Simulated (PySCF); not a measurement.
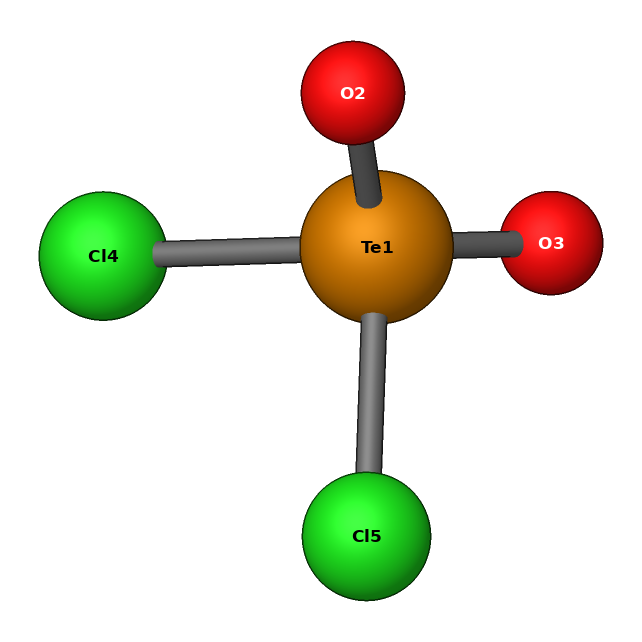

The questions are on atomic polar tensor charges. Computed geometry: PBE0/def2-SVP with core potentials optimisation. Properties computed with RKS-based PBE0, Te def2-SVP with ECP28, O def2-SVP, Cl def2-SVP; scalar-relativistic core potentials; density fitting (PySCF 2.14.0).

List the atomic polar tensor charges.

| atom | value (e) |
| --- | --- |
| Te1 | 2.06 |
| O2 | −0.57 |
| O3 | −0.57 |
| Cl4 | −0.46 |
| Cl5 | −0.46 |

Run time: the PySCF run behind this (5 atoms in its input) took 64 s of wall time on 2 threads of Intel Xeon Platinum 8259CL (Skylake/Cascade Lake). The host was shared with other jobs, which can slow a run.
